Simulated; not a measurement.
# The stack of 2H-NbSeTe under 1T-ZrS2, shifted by a third of the diagonal under a gate, part 2 of 3

How does the stack of 2H-NbSeTe under 1T-ZrS2, shifted by a third of the diagonal take up charge from its gate?

Plane-wave DFT, LDA, built-in PAW.

So far. Step 2 (Relaxing the slab): The lattice constant a goes from 3.683 to 3.551 Å.

## Step 3: Gated layer, added electrons 0, start network

The slab is cut off from its images along the normal. A charged sheet stands for each gate, the layer takes the opposite charge, and a barrier ahead of the sheet keeps electrons from leaking to it. The uncharged case sets the zero; a dense mesh is needed because few carriers fill a small part of the zone.

The cell differs from the one that the last finished run ended in (c 50.591 → 49.044 Å).

Input file input.yaml:

```yaml
crystal:
  lattice:
    - [3.5510965581, 0.0, 0.0]
    - [-1.775548279, 3.0753398306, 0.0]
    - [0.0, 0.0, 49.0438495449]
  atoms:
    - { symbol: Te, position: [0.3333333333, 0.6666666667, 0.4057593395] }
    - { symbol: Nb, position: [0.0, 0.0, 0.4443520167] }
    - { symbol: Se, position: [0.3333333333, 0.6666666667, 0.4758152743] }
    - { symbol: S, position: [0.0, 0.0, 0.5342810616] }
    - { symbol: Zr, position: [0.3333333333, 0.6666666667, 0.5643479155] }
    - { symbol: S, position: [0.6666666667, 0.3333333333, 0.5942406605] }
  periodic: [true, true, false]
  symmetry: { detect: true }
kpoints:
  mp_grid: { grid: [36, 36, 1] }
  band_path:
    path: [[0, 0, 0], [0.5, 0, 0], [0.33333333, 0.33333333, 0], [0, 0, 0]]
    npoints: 16
hamiltonian:
  xc: lda
scf:
  occupations: { method: fermi_dirac, width: 0.05 }
  convergence: { dr2_threshold: 1.0e-10 }
output:
  forces: true
  eigenvalues: true
  dos: { projected: true, e_range: [-3, 3], de: 0.01 }
  write_potential: true
  write_density: true
  volumetric_format: npy
  elf: true
external_charges:
  - { charge: 0, barrier: 10, axis: 3, height: 32.144, sigma: 0.25 }
```

Run with:

```bash
> dft run input.yaml --threads 4 --pin off --max-ram 12288MiB --backend cpu --events-out ev --progress --plain --runs-dir out
```

Numbers of over 12 decimals in the logs are rounded to 6 here.

What it wrote:

```text
[...]
Crystal: 6 atoms, lattice volume = 535.599 Å³
Basis set: ecut = 420 eV, 10369 PW (Γ)
Bands: 42, of which v1, the nominal top of the filled ones, is band 35 counted from 1 (34 counted from 0)
Symmetry: 6 space group operations
[...]
k-points: 127 of 1296 (time reversal used)
[...]
SCF iter   1: F=—  HF=-22476.167935 eV  |F-HF|=—  |Δ(HF+E_count)|=         —  Δρ=3.84e-3  dr2=6.55e-1  ethr=1.77e-3  ⟨swp⟩=16.1  Hψ=37016  notcnv=0  defer=5
[...]
SCF iter  16: F=-22476.115620 eV  HF=-22476.115620 eV  |F-HF|=8.37e-11  |Δ(HF+E_count)|=  6.55e-11  Δρ=4.74e-8  dr2=1.05e-11  ethr=1.00e-12  ⟨swp⟩=8.5  Hψ=30906  notcnv=0
SCF 1 converged in 16 iterations: F = -22476.115620 eV  dr2 = 1.05e-11
[...]
NSCF: frozen V_eff on 49 k-points
[...]
SCF converged after 16 iterations
Free energy (F): -22476.115620 eV
[...]
Internal energy: -22476.087373 eV  (E = F + TS)
E sigma→0 (E₀):  -22476.101496 eV
Entropy (-TS):   -0.028247 eV (-4.708 meV/atom)
Fermi energy:    -5.597295 eV
[...]
--- Forces (eV/Å), atoms and charges each counted from 1 ---
  atom   1  Te    -0.00000000    -0.00000000     0.00097438
  atom   2  Nb    -0.00000000     0.00000000    -0.00170437
  atom   3  Se    -0.00000000     0.00000000    -0.00089589
  atom   4  S      0.00000000     0.00000000     0.00026595
  atom   5  Zr    -0.00000000    -0.00000000    -0.00013708
  atom   6  S     -0.00000000    -0.00000000    -0.01573557
  external charge   1     0.00000000     0.00000000     0.01773442
  max |Σ_I F_I| component, the external charges' with the atoms': 5.02e-4 eV/Å
--- Band table (eV; the first three rows and the last of 127) ---
  k-point 0: bands = [... 31 lower, -6.1450, -6.0711, -6.0711, -4.7455, -4.5451, -4.5451, -3.6749, -2.6414, ... 3 higher]
  k-point 1: bands = [... 31 lower, -6.1718, -6.0938, -6.0888, -4.7581, -4.5251, -4.5076, -3.6668, -2.6571, ... 3 higher]
  k-point 2: bands = [... 31 lower, -6.2510, -6.1358, -6.1318, -4.7950, -4.4876, -4.4049, -3.6410, -2.6996, ... 3 higher]
  k-point 126: bands = [... 31 lower, -7.8959, -7.8083, -6.9657, -5.2201, -3.9383, -3.6273, -3.1077, -3.0244, ... 3 higher]
```

The job ended after 83 s (4 threads of Intel Xeon 6975P-C (Granite Rapids), shared host; peak memory 2.3 GiB).

Reading the cycles: dr2 is the Hartree energy of the density residual (eV), the measure of convergence; HF is the Harris–Foulkes estimate of the energy, which meets the free energy F at convergence.

This step gave:

- energy at zero smearing: -22476.1015 eV
- potential beyond the upper barrier and gate, less the barrier, from the Fermi level: 5.837 eV

Running mean over a fixed 2.6 Å (it still follows the layers) of the planar mean; beyond a gate it holds the 10 eV model barrier. The electron's electrostatic potential energy less the Fermi level by z:

| z (Å) | electron's electrostatic potential energy less the Fermi level (eV) |
| --- | --- |
| 5.0 | 5.36 |
| 7.5 | 5.36 |
| 10.0 | 5.36 |
| 12.5 | 5.36 |
| 15.0 | 5.36 |
| 17.5 | 4.94 |
| 20.0 | -2.08 |
| 22.5 | -8.00 |
| 25.0 | 0.674 |
| 27.5 | -9.15 |
| 30.0 | 0.825 |
| 32.5 | 12.2 |
| 35.0 | 15.8 |
| 37.5 | 15.8 |
| 40.0 | 15.8 |
| 42.5 | 15.8 |
| 45.0 | 15.8 |

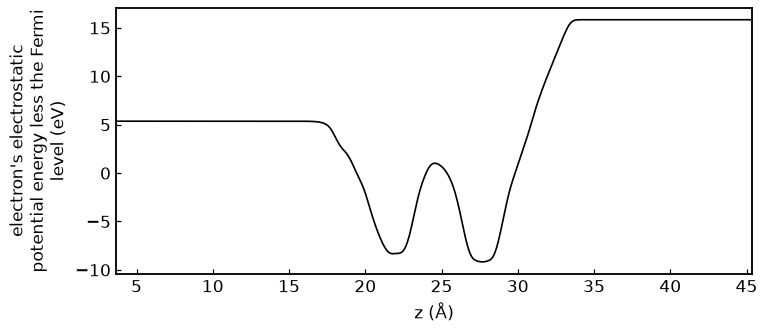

Electron's electrostatic potential energy less the Fermi level, plotted against z.

The density of states has structure finer than the step of the table below, so its rows give means over 0.2 eV, whole bins alone (the curve runs from -3 to 1.99 eV). Peaks (eV: height): -2.82: 13.5, -2.50: 7.37, -2.29: 14.1, -2.11: 9.09, -1.92: 17.0, -1.27: 12.1, -1.08: 9.43.

Table of density of states by energy, zero at the Fermi level; means over each step:

| energy (eV) | density of states (states/eV a cell) |
| --- | --- |
| -2.8 | 6.50 |
| -2.6 | 5.01 |
| -2.4 | 5.55 |
| -2.2 | 6.18 |
| -2.0 | 5.78 |
| -1.8 | 4.47 |
| -1.6 | 3.88 |
| -1.4 | 3.65 |
| -1.2 | 8.63 |
| -1.0 | 4.70 |
| -0.8 | 3.69 |
| -0.6 | 2.73 |
| -0.4 | 0.716 |
| -0.2 | 2.19 |
| 0.0 | 3.92 |
| 0.2 | 1.82 |
| 0.4 | 1.65 |
| 0.6 | 1.62 |
| 0.8 | 1.68 |
| 1.0 | 1.72 |
| 1.2 | 2.39 |
| 1.4 | 1.72 |
| 1.6 | 1.65 |
| 1.8 | 2.13 |

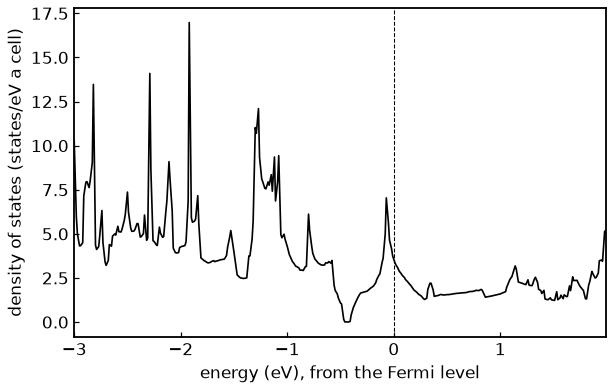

Density of states against energy.

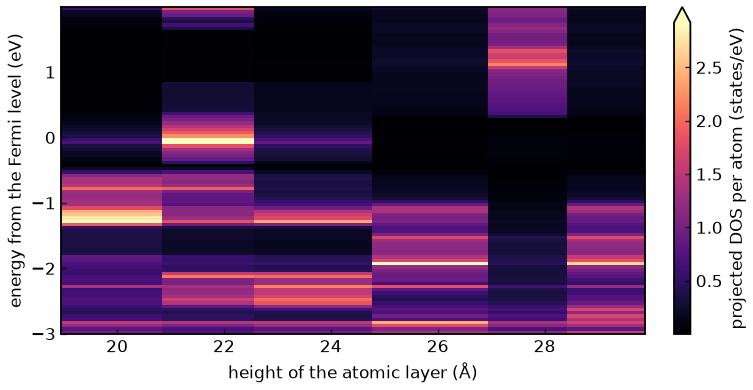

Projected DOS per atom over height of the atomic layer and energy from the Fermi level. Layers: Te Nb Se S Zr S from below.

Electronic bands along the path, in eV, zero at the Fermi level:

| point | band 31 | band 32 | band 33 | band 34 | band 35 | band 36 | band 37 | band 38 |
| --- | --- | --- | --- | --- | --- | --- | --- | --- |
| Γ | -0.55 | -0.55 | -0.47 | -0.47 | 0.85 | 1.05 | 1.05 | 1.92 |
| M | -1.92 | -1.48 | -1.32 | -0.46 | -0.32 | 0.31 | 2.26 | 2.52 |
| K | -2.58 | -2.30 | -2.21 | -1.37 | 0.38 | 1.66 | 1.97 | 2.49 |
| Γ | -0.55 | -0.55 | -0.47 | -0.47 | 0.85 | 1.05 | 1.05 | 1.92 |

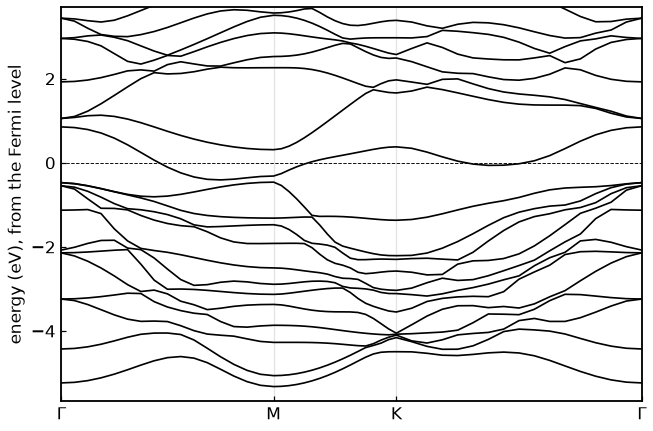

Electronic bands along the path.

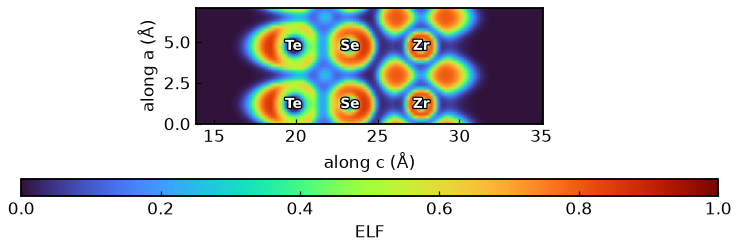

ELF in the ca plane at fractional y = 0.667, with atoms of Te and Se and Zr within 0.2 Å of it. It is the smooth field of the valence electrons, not physical close to the nuclei. The far vacuum is left out of the map.

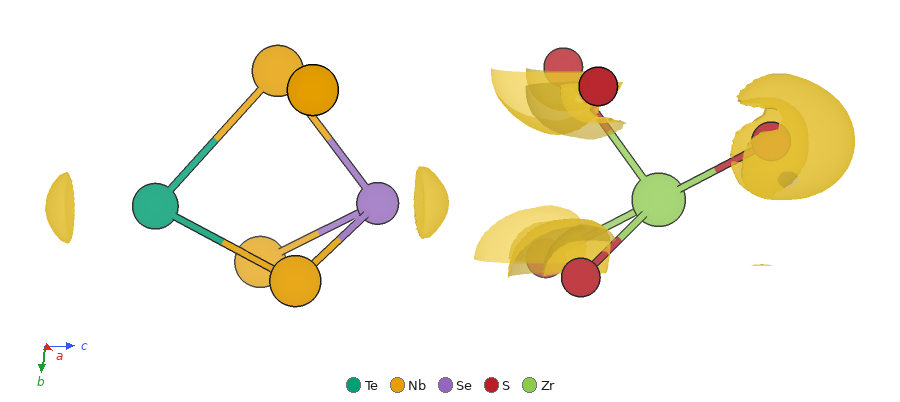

Surface of ELF = 0.84. Bonds to atoms that aren't drawn are left out.

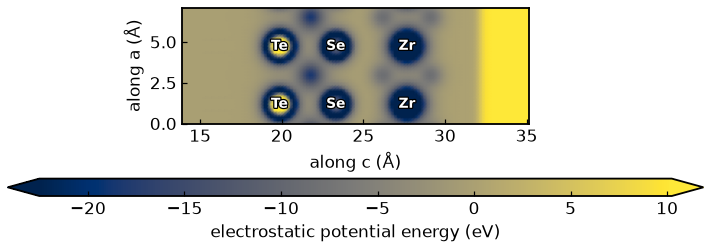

Electrostatic potential energy in the ca plane at fractional y = 0.667, with atoms of Te and Se and Zr within 0.2 Å of it. With pseudopotentials it is smooth inside the atoms' cores, unlike the true potential. The far vacuum is left out of the map.

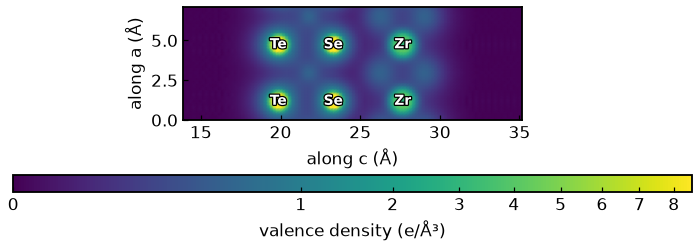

Valence density in the ca plane at fractional y = 0.667, with atoms of Te and Se and Zr within 0.2 Å of it. It is the smooth field of the valence electrons, not physical close to the nuclei. The colour scale is stretched toward low values. The far vacuum is left out of the map.

There is no gap.

## Step 4: Gated layer, added electrons 0.5×10¹³ per cm², start atoms

input.yaml, the sections that differ from step 3:

```yaml
total_charge: -0.00546
kpoints:
  mp_grid: { grid: [36, 36, 1] }
output:
  forces: true
  eigenvalues: true
  write_potential: true
  write_density: true
  volumetric_format: npy
external_charges:
  - { charge: 0, barrier: 10, axis: 3, height: 32.144, sigma: 0.25 }
  - { charge: 0.00546, axis: 3, height: 33.644, sigma: 0.42 }
# crystal, hamiltonian, scf: as in step 3
```

What it wrote:

```text
[...]
Crystal: 6 atoms, lattice volume = 535.599 Å³
Basis set: ecut = 420 eV, 10369 PW (Γ)
Bands: 42, of which v1, the nominal top of the filled ones, is band 35 counted from 1 (34 counted from 0)
Symmetry: 6 space group operations
[...]
k-points: 127 of 1296 (time reversal used)
[...]
SCF iter   1: F=—  HF=-22478.323827 eV  |F-HF|=—  |Δ(HF+E_count)|=         —  Δρ=2.95e-2  dr2=2.57e1  ethr=3.10e-3  ⟨swp⟩=17.4  Hψ=38122  notcnv=0  defer=56
[...]
SCF iter  17: F=-22476.146583 eV  HF=-22476.146583 eV  |F-HF|=5.82e-11  |Δ(HF+E_count)|=  5.38e-10  Δρ=9.68e-8  dr2=5.32e-11  ethr=1.00e-12  ⟨swp⟩=26.2  Hψ=44692  notcnv=0
SCF 1 converged in 17 iterations: F = -22476.146583 eV  dr2 = 5.32e-11
[...]
SCF converged after 17 iterations
Free energy (F): -22476.146583 eV
[...]
Internal energy: -22476.118438 eV  (E = F + TS)
E sigma→0 (E₀):  -22476.132510 eV
Entropy (-TS):   -0.028145 eV (-4.691 meV/atom)
Fermi energy:    -5.420112 eV
[...]
--- Forces (eV/Å), atoms and charges each counted from 1 ---
  atom   1  Te    -0.00000000    -0.00000000     0.00330186
  atom   2  Nb    -0.00000000    -0.00000000    -0.00227053
  atom   3  Se    -0.00000000     0.00000000    -0.00050006
  atom   4  S      0.00000000     0.00000000     0.00908351
  atom   5  Zr    -0.00000000    -0.00000000    -0.02796227
  atom   6  S     -0.00000000    -0.00000000     0.00067744
  external charge   1     0.00000000     0.00000000     0.01841436
  external charge   2     0.00000000     0.00000000    -0.00024681
  max |Σ_I F_I| component, the external charges' with the atoms': 4.98e-4 eV/Å
--- Band table (eV; the first three rows and the last of 127) ---
  k-point 0: bands = [... 31 lower, -5.9924, -5.9012, -5.9012, -4.5744, -4.3981, -4.3981, -3.5289, -2.4652, ... 3 higher]
  k-point 1: bands = [... 31 lower, -6.0214, -5.9195, -5.9167, -4.5872, -4.3780, -4.3606, -3.5208, -2.4810, ... 3 higher]
  k-point 2: bands = [... 31 lower, -6.1034, -5.9594, -5.9567, -4.6239, -4.3403, -4.2580, -3.4950, -2.5238, ... 3 higher]
  k-point 126: bands = [... 31 lower, -7.7434, -7.6445, -6.7925, -5.0428, -3.7614, -3.4803, -2.9567, -2.8781, ... 3 higher]
```

Run time: 73 s. Hardware: 4 threads; peak memory 2.3 GiB.

This step gave:

```yaml
energy_at_zero_smearing: -22476.1325 eV
potential_beyond_the_upper_barrier_and_gate_less_the_barrier_from_the_fermi_level: 5.483 eV
```

Against the uncharged case this takes +0.35 V.

## Step 5: Gated layer, added electrons -0.5×10¹³ per cm², start atoms

input.yaml: that of step 4 with these lines changed.

```diff
@@ -14,3 +14,3 @@
   symmetry: { detect: true }
-total_charge: -0.00546
+total_charge: 0.00546
 kpoints:
@@ -30,2 +30,2 @@
   - { charge: 0, barrier: 10, axis: 3, height: 32.144, sigma: 0.25 }
-  - { charge: 0.00546, axis: 3, height: 33.644, sigma: 0.42 }
+  - { charge: -0.00546, axis: 3, height: 33.644, sigma: 0.42 }
```

What it wrote:

```text
[...]
Crystal: 6 atoms, lattice volume = 535.599 Å³
Basis set: ecut = 420 eV, 10369 PW (Γ)
Bands: 42, of which v1, the nominal top of the filled ones, is band 34 counted from 1 (33 counted from 0)
Symmetry: 6 space group operations
[...]
k-points: 127 of 1296 (time reversal used)
[...]
--- Band table (eV; the first three rows and the last of 127) ---
  k-point 0: bands = [... 30 lower, -6.3038, -6.3038, -6.2355, -6.2355, -4.9175, -4.6913, -4.6913, -3.8204, ... 4 higher]
  k-point 1: bands = [... 30 lower, -6.3567, -6.3265, -6.2673, -6.2574, -4.9301, -4.6716, -4.6538, -3.8123, ... 4 higher]
  k-point 2: bands = [... 30 lower, -6.5412, -6.3995, -6.3133, -6.3066, -4.9672, -4.6342, -4.5510, -3.7865, ... 4 higher]
  k-point 126: bands = [... 30 lower, -8.3098, -8.0480, -7.9722, -7.1397, -5.3988, -4.1165, -3.7736, -3.2590, ... 4 higher]
[key lines of the parts left out:]
SCF converged after 17 iterations
Free energy (F): -22476.082833 eV
Fermi energy:    -5.775728 eV
```

It took 72 s on 4 threads; peak memory 2.3 GiB; 4.8 min of CPU time.

Against the uncharged case this takes -0.36 V.

## Step 6: Gated layer, added electrons 2×10¹³ per cm², start atoms

input.yaml: that of step 5 with these lines changed.

```diff
@@ -14,3 +14,3 @@
   symmetry: { detect: true }
-total_charge: 0.00546
+total_charge: -0.021842
 kpoints:
@@ -30,2 +30,2 @@
   - { charge: 0, barrier: 10, axis: 3, height: 32.144, sigma: 0.25 }
-  - { charge: -0.00546, axis: 3, height: 33.644, sigma: 0.42 }
+  - { charge: 0.021842, axis: 3, height: 33.644, sigma: 0.42 }
```

What it wrote:

```text
[...]
Crystal: 6 atoms, lattice volume = 535.599 Å³
Basis set: ecut = 420 eV, 10369 PW (Γ)
Bands: 42, of which v1, the nominal top of the filled ones, is band 35 counted from 1 (34 counted from 0)
Symmetry: 6 space group operations
[...]
k-points: 127 of 1296 (time reversal used)
[...]
--- Band table (eV; the first three rows and the last of 127) ---
  k-point 0: bands = [... 31 lower, -5.5449, -5.3853, -5.3853, -4.0677, -3.9527, -3.9527, -3.0871, -1.9444, ... 3 higher]
  k-point 1: bands = [... 31 lower, -5.5759, -5.3996, -5.3987, -4.0810, -3.9318, -3.9154, -3.0792, -1.9605, ... 3 higher]
  k-point 2: bands = [... 31 lower, -5.6604, -5.4373, -5.4359, -4.1173, -3.8937, -3.8130, -3.0537, -2.0039, ... 3 higher]
  k-point 126: bands = [... 31 lower, -7.2836, -7.1539, -6.2789, -4.5189, -3.2385, -3.0351, -2.5042, -2.4354, ... 3 higher]
[key lines of the parts left out:]
SCF converged after 17 iterations
Free energy (F): -22476.228683 eV
Fermi energy:    -4.896196 eV
```

Elapsed: 71 s, on 4 threads; peak memory 2.3 GiB.

Against the uncharged case this takes +1.40 V.

## Step 7: Gated layer, added electrons -2×10¹³ per cm², start atoms

input.yaml: that of step 6 with these lines changed.

```diff
@@ -14,3 +14,3 @@
   symmetry: { detect: true }
-total_charge: -0.021842
+total_charge: 0.021842
 kpoints:
@@ -30,2 +30,2 @@
   - { charge: 0, barrier: 10, axis: 3, height: 32.144, sigma: 0.25 }
-  - { charge: 0.021842, axis: 3, height: 33.644, sigma: 0.42 }
+  - { charge: -0.021842, axis: 3, height: 33.644, sigma: 0.42 }
```

What it wrote:

```text
[...]
Crystal: 6 atoms, lattice volume = 535.599 Å³
Basis set: ecut = 420 eV, 10369 PW (Γ)
Bands: 42, of which v1, the nominal top of the filled ones, is band 34 counted from 1 (33 counted from 0)
Symmetry: 6 space group operations
[...]
k-points: 127 of 1296 (time reversal used)
[...]
--- Band table (eV; the first three rows and the last of 127) ---
  k-point 0: bands = [... 30 lower, -6.8242, -6.8242, -6.6888, -6.6888, -5.4399, -5.1260, -5.1260, -4.2533, ... 4 higher]
  k-point 1: bands = [... 30 lower, -6.8444, -6.8382, -6.7536, -6.7196, -5.4523, -5.1067, -5.0885, -4.2453, ... 4 higher]
  k-point 2: bands = [... 30 lower, -6.9794, -6.8803, -6.8494, -6.7999, -5.4900, -5.0697, -4.9855, -4.2199, ... 4 higher]
  k-point 126: bands = [... 30 lower, -8.7139, -8.5025, -8.4634, -7.6663, -5.9421, -4.6586, -4.2085, -3.7171, ... 4 higher]
[key lines of the parts left out:]
SCF converged after 18 iterations
Free energy (F): -22475.973389 eV
Fermi energy:    -6.318173 eV
```

It took 78 s on 4 threads; peak memory 2.3 GiB.

Against the uncharged case this takes -1.44 V.

## Step 8: Gated layer, added electrons 6×10¹³ per cm²

input.yaml, the sections that differ from step 7:

```yaml
total_charge: -0.065525
kpoints:
  mp_grid: { grid: [36, 36, 1] }
  band_path:
    path: [[0, 0, 0], [0.5, 0, 0], [0.33333333, 0.33333333, 0], [0, 0, 0]]
    npoints: 16
output:
  forces: true
  eigenvalues: true
  dos: { projected: true, e_range: [-3, 3], de: 0.01 }
  write_potential: true
  write_density: true
  volumetric_format: npy
  elf: true
external_charges:
  - { charge: 0, barrier: 10, axis: 3, height: 32.144, sigma: 0.25 }
  - { charge: 0.065525, axis: 3, height: 33.644, sigma: 0.42 }
# crystal, hamiltonian, scf: as in step 7
```

What it wrote:

```text
[...]
Crystal: 6 atoms, lattice volume = 535.599 Å³
Basis set: ecut = 420 eV, 10369 PW (Γ)
Bands: 42, of which v1, the nominal top of the filled ones, is band 35 counted from 1 (34 counted from 0)
Symmetry: 6 space group operations
[...]
k-points: 127 of 1296 (time reversal used)
[...]
--- Band table (eV; the first three rows and the last of 127) ---
  k-point 0: bands = [... 31 lower, -4.3466, -4.0470, -4.0470, -2.7598, -2.7392, -2.7392, -1.8899, -0.6071, ... 3 higher]
  k-point 1: bands = [... 31 lower, -4.3779, -4.0601, -4.0598, -2.7772, -2.7136, -2.7022, -1.8828, -0.6237, ... 3 higher]
  k-point 2: bands = [... 31 lower, -4.4627, -4.0969, -4.0957, -2.8109, -2.6763, -2.6005, -1.8594, -0.6679, ... 3 higher]
  k-point 126: bands = [... 31 lower, -6.0486, -5.8611, -4.9518, -3.1761, -1.8980, -1.8225, -1.2914, -1.2323, ... 3 higher]
[key lines of the parts left out:]
SCF converged after 16 iterations
Free energy (F): -22476.370809 eV
Fermi energy:    -3.551903 eV
```

Run time: 80 s. Hardware: 4 threads; peak memory 2.3 GiB.

Running mean over a fixed 2.6 Å (it still follows the layers) of the planar mean; beyond a gate it holds the 10 eV model barrier. Electron's electrostatic potential energy less the Fermi level against z:

| z (Å) | electron's electrostatic potential energy less the Fermi level (eV) |
| --- | --- |
| 5.0 | 5.35 |
| 7.5 | 5.35 |
| 10.0 | 5.35 |
| 12.5 | 5.35 |
| 15.0 | 5.35 |
| 17.5 | 4.94 |
| 20.0 | -2.08 |
| 22.5 | -8.01 |
| 25.0 | 0.550 |
| 27.5 | -9.39 |
| 30.0 | 0.170 |
| 32.5 | 9.39 |
| 35.0 | 11.8 |
| 37.5 | 11.8 |
| 40.0 | 11.8 |
| 42.5 | 11.8 |
| 45.0 | 11.8 |

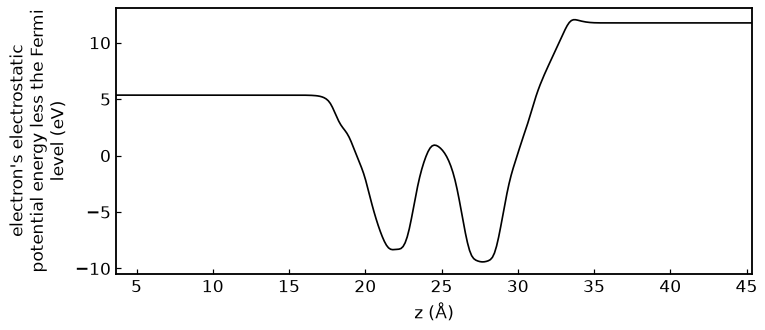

Electron's electrostatic potential energy less the Fermi level against z.

Against the uncharged case this takes +4.09 V.

[end of part 2 of 3]

[Logs are printed without paths, hosts, clocks, repeated set-up lines and the standing remarks that a program may print on its own settings, such as how far it seeks lower states.]

[Hosts, paths, dates, database ids (printed as entryN), source tags and the programs' standing remarks are cut or masked in the printed files.]

[Maps of the electrostatic potential energy from the program leave out the sawtooth potential of an applied field or a dipole correction, so their vacuum need not be flat; planar profiles and work functions include it.]
